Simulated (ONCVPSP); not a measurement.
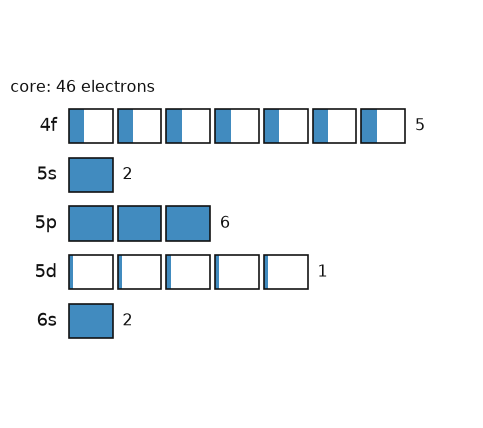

*The valence shells of the reference configuration: a box for each of the 2l + 1 orbitals, shaded by the share of the shell that is filled, with the electron count at the right.*

Sm: pseudopotential generation

System: samarium (Sm, Z = 62), core [Kr] 4d10, reference valence 4f5 5s2 5p6 5d1 6s2, valence charge 16.
Method: ONCV potential, PBE, scalar-relativistic, made with ONCVPSP 4.0.1.

## Input file
```
# ATOM AND REFERENCE CONFIGURATION
# atsym  z   nc   nv     iexc    psfile
  Sm 62.00    9    5        4      upf
#
#   n    l    f
    1    0    2.00
    2    0    2.00
    2    1    6.00
    3    0    2.00
    3    1    6.00
    3    2   10.00
    4    0    2.00
    4    1    6.00
    4    2   10.00
    4    3    5.00
    5    0    2.00
    5    1    6.00
    5    2    1.00
    6    0    2.00
#
# PSEUDOPOTENTIAL AND OPTIMIZATION
# lmax
    3
#
#   l,   rc,      ep,       ncon, nbas, qcut
    0    1.90    0.00    4    8    6.00
    1    2.50    0.00    4    7    7.00
    2    3.05    0.00    4    9    4.10
    3    1.10    0.00    4    9   15.50
#
# LOCAL POTENTIAL
# lloc, lpopt,  rc(5),   dvloc0
    4    3    1.05    1.00
#
# VANDERBILT-KLEINMAN-BYLANDER PROJECTORs
# l, nproj, debl
    0    2    2.00
    1    2    4.00
    2    3    1.50
    3    2    2.40
#
# MODEL CORE CHARGE
# icmod, fcfact, rcfact
    3    5.00    1.15
#
# LOG DERIVATIVE ANALYSIS
# epsh1, epsh2, depsh
   -3.00    5.00    0.02
#
# OUTPUT GRID
# rlmax, drl
    6.00    0.01
#
# TEST CONFIGURATIONS
# ncnf
    4
# nvcnf
#   n    l    f
    5
    4    3    6.00
    5    0    2.00
    5    1    6.00
    5    2    0.00
    6    0    2.00
#
    5
    4    3    6.00
    5    0    2.00
    5    1    6.00
    5    2    0.00
    6    0    1.00
#
    5
    4    3    6.00
    5    0    2.00
    5    1    6.00
    5    2    0.00
    6    0    0.00
#
    5
    4    3    6.00
    5    0    2.00
    5    1    6.00
    5    2    1.00
    6    0    1.00
#
```

Run as:
```bash
oncvpsp.x < Sm.dat > Sm.out
```

## Log (extracts)
```
ONCVPSP  (Optimized Norm-Conservinng Vanderbilt PSeudopotential)
scalar-relativistic version 4.0.1

#   n    l    f        energy (Ha)
    1    0    2.00    -1.7156933E+03
    2    0    2.00    -2.8056759E+02
    2    1    6.00    -2.5028385E+02
    3    0    2.00    -6.1693987E+01
    3    1    6.00    -5.2228921E+01
    3    2   10.00    -3.9419744E+01
    4    0    2.00    -1.2464398E+01
    4    1    6.00    -9.3489518E+00
    4    2   10.00    -4.9776264E+00
    4    3    5.00    -2.9255221E-01
    5    0    2.00    -1.7168096E+00
    5    1    6.00    -9.5536575E-01
    5    2    1.00    -1.0073135E-01
    6    0    2.00    -1.4681279E-01

Reference configufation results
  iterations    32
  all-electron total energy (Ha)   -1.04271040D+04

Begin loop to  construct optimized pseudo wave functions
and semi-local pseudopoentials for all angular momenta

Calculating optimized projector #   1

 for l=   0

    Fraction of norm inside rc  0.869351
    Optimizing pswf for qcut=   5.99 a_B^-1,  ecut=  17.94 Ha
    Residual kinetic energy error=  1.79D-05 Ha

    Energy error per electron        Cutoff
         Ha          eV             Ha
         0.01000     0.27211       10.83
         0.00100     0.02721       13.80
         0.00010     0.00272       16.17
         0.00001     0.00027       23.18

Calculating optimized projector #   2

 for l=   0

    Fraction of norm inside rc  0.042235
    Optimizing pswf for qcut=   5.99 a_B^-1,  ecut=  17.94 Ha
    Residual kinetic energy error=  7.46D-06 Ha

    Energy error per electron        Cutoff
         Ha          eV             Ha
         0.01000     0.27211        8.15
         0.00100     0.02721       12.29
         0.00010     0.00272       15.17
         0.00001     0.00027       17.62

   Wellstate for l =  1  n =  8
     eigenvalue =   3.0446
     asymptotic potential =   3.5446
     half-point radius =  4.1993

Calculating optimized projector #   1

 for l=   1

    Fraction of norm inside rc  0.926361
    Optimizing pswf for qcut=   7.01 a_B^-1,  ecut=  24.56 Ha
    Residual kinetic energy error=  1.38D-08 Ha

    Energy error per electron        Cutoff
         Ha          eV             Ha
         0.01000     0.27211        4.95
         0.00100     0.02721       11.59
         0.00010     0.00272       15.59
         0.00001     0.00027       18.49

Calculating optimized projector #   2

 for l=   1

    Fraction of norm inside rc  0.168239
    Optimizing pswf for qcut=   7.01 a_B^-1,  ecut=  24.56 Ha
    Residual kinetic energy error=  7.86D-08 Ha

    Energy error per electron        Cutoff
         Ha          eV             Ha
         0.01000     0.27211        9.73
         0.00100     0.02721       16.08
         0.00010     0.00272       19.06
         0.00001     0.00027       21.30

   Wellstate for l =  2  n =  7
     eigenvalue =   1.3993
     asymptotic potential =   1.8993
     half-point radius =  5.0930

   Wellstate for l =  2  n =  8
     eigenvalue =   2.8993
     asymptotic potential =   3.3993
     half-point radius =  4.8014

Calculating optimized projector #   1

 for l=   2

    Fraction of norm inside rc  0.641485
    Optimizing pswf for qcut=   4.11 a_B^-1,  ecut=   8.43 Ha
    Residual kinetic energy error=  1.97D-05 Ha

    Energy error per electron        Cutoff
         Ha          eV             Ha
         0.01000     0.27211        4.79
         0.00100     0.02721        6.34
         0.00010     0.00272        7.53
         0.00001     0.00027       11.12

Calculating optimized projector #   2

 for l=   2

    Fraction of norm inside rc  0.272452
    Optimizing pswf for qcut=   4.11 a_B^-1,  ecut=   8.43 Ha
    Residual kinetic energy error=  4.83D-04 Ha

    Energy error per electron        Cutoff
         Ha          eV             Ha
         0.01000     0.27211        6.27
         0.00100     0.02721        8.03
         0.00010     0.00272       12.00
         0.00001     0.00027       37.06

Calculating optimized projector #   3

 for l=   2

    Fraction of norm inside rc  0.222438
    Optimizing pswf for qcut=   4.11 a_B^-1,  ecut=   8.43 Ha
    Residual kinetic energy error=  3.34D-03 Ha

    Energy error per electron        Cutoff
         Ha          eV             Ha
         0.01000     0.27211        7.38
         0.00100     0.02721        9.95
         0.00010     0.00272       18.39
         0.00001     0.00027       35.77

   Wellstate for l =  3  n =  6
     eigenvalue =   2.1074
     asymptotic potential =   2.6074
     half-point radius =  3.6338

Calculating optimized projector #   1

 for l=   3

    Fraction of norm inside rc  0.725584
    Optimizing pswf for qcut=  15.49 a_B^-1,  ecut= 119.92 Ha
    Residual kinetic energy error=  1.16D-05 Ha

    Energy error per electron        Cutoff
         Ha          eV             Ha
         0.01000     0.27211       88.81
         0.00100     0.02721      101.08
         0.00010     0.00272      110.69
         0.00001     0.00027      125.15

Calculating optimized projector #   2

 for l=   3

    Fraction of norm inside rc  0.050695
    Optimizing pswf for qcut=  15.49 a_B^-1,  ecut= 119.92 Ha
    Residual kinetic energy error=  8.78D-06 Ha

    Energy error per electron        Cutoff
         Ha          eV             Ha
         0.01000     0.27211       81.03
         0.00100     0.02721       97.27
         0.00010     0.00272      109.10
         0.00001     0.00027      119.34

Construct Vanderbilt / Kleinmman-Bylander projectors

B matrix Hermiticity error, ll=   0
   1   2    1.2605E-04

  Orthonormal projector coefficients  1.2241E+01  1.2995E+00

B matrix Hermiticity error, ll=   1
   1   2    3.4187E-04

  Orthonormal projector coefficients  9.5830E+00  1.1927E+00

B matrix Hermiticity error, ll=   2
   1   2   -7.6387E-05
   1   3    1.1369E-04
   2   3    1.1202E-04

  Orthonormal projector coefficients -6.4496E+00  3.3524E+00 -5.6262E-01

B matrix Hermiticity error, ll=   3
   1   2   -4.1841E-04

  Orthonormal projector coefficients -2.4618E+01 -6.8048E+00

Model core correction analysis
  based on d2Exc/dn_idn_j

d2excae - all-electron derivatives

   -1.986891D-02   -1.285421D-02   -9.683164D-03   -3.415018D-03
   -1.210159D-03
   -1.285394D-02   -2.630049D-02   -2.300038D-02   -8.699620D-03
   -1.572924D-03
   -9.682937D-03   -2.300036D-02   -2.318263D-02   -1.230695D-02
   -2.589554D-03
   -3.414891D-03   -8.699446D-03   -1.230684D-02   -1.758358D-02
   -1.458768D-02
   -1.210010D-03   -1.572589D-03   -2.588806D-03   -1.458377D-02
   -2.462084D-02

d2excps - pseudofunction derivatives with no core correction

   -5.580981D-02   -2.003867D-02   -1.460445D-02   -3.639078D-03
   -1.908808D-03
   -2.003893D-02   -2.897998D-02   -2.460219D-02   -9.055300D-03
   -1.821951D-03
   -1.460476D-02   -2.460242D-02   -2.356006D-02   -1.242737D-02
   -2.803256D-03
   -3.638989D-03   -9.055148D-03   -1.242724D-02   -1.805151D-02
   -1.465315D-02
   -1.908743D-03   -1.821655D-03   -2.802521D-03   -1.464927D-02
   -2.464089D-02

rms 2nd derivative error    7.635938E-03

rmatch, rhocmatch    0.9909    8.1766

Teter function model core charge with specified parameters

d2excps - pseudofunction derivatives with core correction

   -3.837092D-02   -1.674951D-02   -1.255499D-02   -3.490609D-03
   -1.576982D-03
   -1.674924D-02   -2.725239D-02   -2.361148D-02   -9.021348D-03
   -1.634701D-03
   -1.255484D-02   -2.361161D-02   -2.303506D-02   -1.244594D-02
   -2.684534D-03
   -3.490474D-03   -9.021186D-03   -1.244581D-02   -1.808373D-02
   -1.463914D-02
   -1.576853D-03   -1.634382D-03   -2.683796D-03   -1.463527D-02
   -2.462316D-02

rms 2nd derivative error    3.958022E-03

Pseudoatom total energy  -80.556059

Diagnostic tests using Vanderbilt-Kleinman-Bylander pseudopotentials
  1 or more projectors used as specified by nproj input data

   l    rcore       rmatch      e in        delta e   norm test  slope test

   0   1.9019647   1.9597124  -1.7168096  -0.0000064   1.0000902   1.0000908
   0   1.9019647   1.9597124  -0.1468128   0.0000027   1.0000440   1.0000334

   1   2.5044338   2.5804738  -0.9553657  -0.0000002   1.0000625   1.0000631
   1   2.5044338   2.5804738   3.0446343   0.0000025   1.0001884   1.0001884

   2   3.0510050   3.1436401  -0.1007313   0.0000003   1.0000892   1.0000940
   2   3.0510050   3.1436401   1.3992687   0.0000165   1.0000199   1.0000199
   2   3.0510050   3.1436401   2.8992686   0.0000032   1.0003282   1.0003282

   3   1.1035352   1.1370409  -0.2925522   0.0000253   1.0002663   1.0002199
   3   1.1035352   1.1370409   2.1074478   0.0000280   1.0005537   1.0005537

 Testing for bound ghosts
   n   l    E NL Schr. Eq   E Basis Diag.   E Cutoff

   1   0       -1.716816       -1.716811     72.85
       0                       -1.094889     72.85  WARNING - GHOST(-)
   2   0       -0.146810       -0.076575     72.85

   2   1       -0.955366       -0.955354     35.74

       2                       -1.479997     59.52  WARNING - GHOST(-)
   3   2       -0.100731       -0.099923     59.52

   4   3       -0.292527       -0.285978    405.21

 Testing for highly-localized positive-energy ghosts
       l    <radius>/rc     E Basis Diag.   E Cutoff

       1        0.621193        5.493627     35.74  WARNING - GHOST(+)

Test configuration 0

   n   l     f        eae           eps        diff
   1   0  2.0000-1715.69330056
   2   0  2.0000 -280.56758622
   2   1  6.0000 -250.28385115
   3   0  2.0000  -61.69398661
   3   1  6.0000  -52.22892103
   3   2 10.0000  -39.41974376
   4   0  2.0000  -12.46439846
   4   1  6.0000   -9.34895176
   4   2 10.0000   -4.97762645
   4   3  5.0000   -0.29255221   -0.29252691    2.53D-05
   5   0  2.0000   -1.71680956   -1.71681600   -6.44D-06
   5   1  6.0000   -0.95536575   -0.95536596   -2.14D-07
   5   2  1.0000   -0.10073135   -0.10073108    2.68D-07
   6   0  2.0000   -0.14681279   -0.14681010    2.69D-06

    Total energies and differences
      AE_ref= -1.04271040D+04  AE_tst= -1.04271040D+04  dif=  0.00D+00
      PS_ref= -8.05560594D+01  PS_tst= -8.05560594D+01  dif=  1.85D-13
      PSP excitation error= -1.85D-13

Test configuration 1

   n   l     f        eae           eps        diff
   1   0  2.0000-1715.46762353
   2   0  2.0000 -280.32244389
   2   1  6.0000 -250.04180156
   3   0  2.0000  -61.41751863
   3   1  6.0000  -51.95310750
   3   2 10.0000  -39.14693041
   4   0  2.0000  -12.20393379
   4   1  6.0000   -9.09434452
   4   2 10.0000   -4.73328547
   4   3  6.0000   -0.09079766   -0.08739004    3.41D-03
   5   0  2.0000   -1.59012970   -1.59023076   -1.01D-04
   5   1  6.0000   -0.85372802   -0.85337484    3.53D-04
   6   0  2.0000   -0.13165857   -0.13175581   -9.72D-05

    Total energies and differences
      AE_ref= -1.04271040D+04  AE_tst= -1.04272129D+04  dif= -1.09D-01
      PS_ref= -8.05560594D+01  PS_tst= -8.06591244D+01  dif= -1.03D-01
      PSP excitation error= -5.85D-03

Test configuration 2

   n   l     f        eae           eps        diff
   1   0  2.0000-1715.69265027
   2   0  2.0000 -280.54641740
   2   1  6.0000 -250.26591264
   3   0  2.0000  -61.64014715
   3   1  6.0000  -52.17576397
   3   2 10.0000  -39.36971079
   4   0  2.0000  -12.42706189
   4   1  6.0000   -9.31766422
   4   2 10.0000   -4.95690466
   4   3  6.0000   -0.31476968   -0.31102411    3.75D-03
   5   0  2.0000   -1.81649468   -1.81635943    1.35D-04
   5   1  6.0000   -1.07952524   -1.07894058    5.85D-04
   6   0  1.0000   -0.30941415   -0.30948673   -7.26D-05

    Total energies and differences
      AE_ref= -1.04271040D+04  AE_tst= -1.04269940D+04  dif=  1.10D-01
      PS_ref= -8.05560594D+01  PS_tst= -8.04404068D+01  dif=  1.16D-01
      PSP excitation error= -5.60D-03

Test configuration 3

   n   l     f        eae           eps        diff
   1   0  2.0000-1715.95786761
   2   0  2.0000 -280.80988781
   2   1  6.0000 -250.52957424
   3   0  2.0000  -61.90160557
   3   1  6.0000  -52.43726111
   3   2 10.0000  -39.63139218
   4   0  2.0000  -12.68914966
   4   1  6.0000   -9.58000331
   4   2 10.0000   -5.21961853
   4   3  6.0000   -0.57733945   -0.57322586    4.11D-03
   5   0  2.0000   -2.08170370   -2.08127919    4.25D-04
   5   1  6.0000   -1.34253373   -1.34164667    8.87D-04

    Total energies and differences
      AE_ref= -1.04271040D+04  AE_tst= -1.04265864D+04  dif=  5.18D-01
      PS_ref= -8.05560594D+01  PS_tst= -8.00327143D+01  dif=  5.23D-01
      PSP excitation error= -5.74D-03

Test configuration 4

sratom123: lschfb convergence ERROR n,l,iter=   4   3   4
```

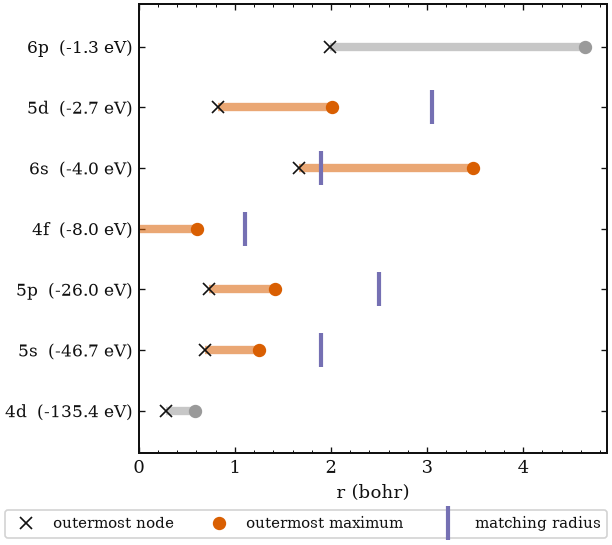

*Outer shells of the all-electron reference atom: each bar runs from the outermost node (or the nucleus) to the outermost maximum of u(r); the tick is the radius chosen for the pseudo-wave. Shells without a tick have no pseudo-wave of their own. Levels, nodes and maxima are from ld1.x, scalar-relativistic.*

- Radii against the shells: 5s: 1.90 bohr, outside the maximum; 5p: 2.50 bohr, outside the maximum; 4f: 1.10 bohr, outside the maximum; 6s: 1.90 bohr, between node and maximum; 5d: 3.05 bohr, outside the maximum.

## Outcome

| quantity | value |
| --- | --- |
| outcome | ended with an error |
| hardware | 1 CPU thread, shared host |
| wall time | 6.7 s |

## What went wrong

The generator stopped with the message “sratom123: lschfb convergence ERROR n,l,iter= 4 3 4”. In words: the all-electron bound-state solver failed for one shell. It was at work on the f channel when it stopped.
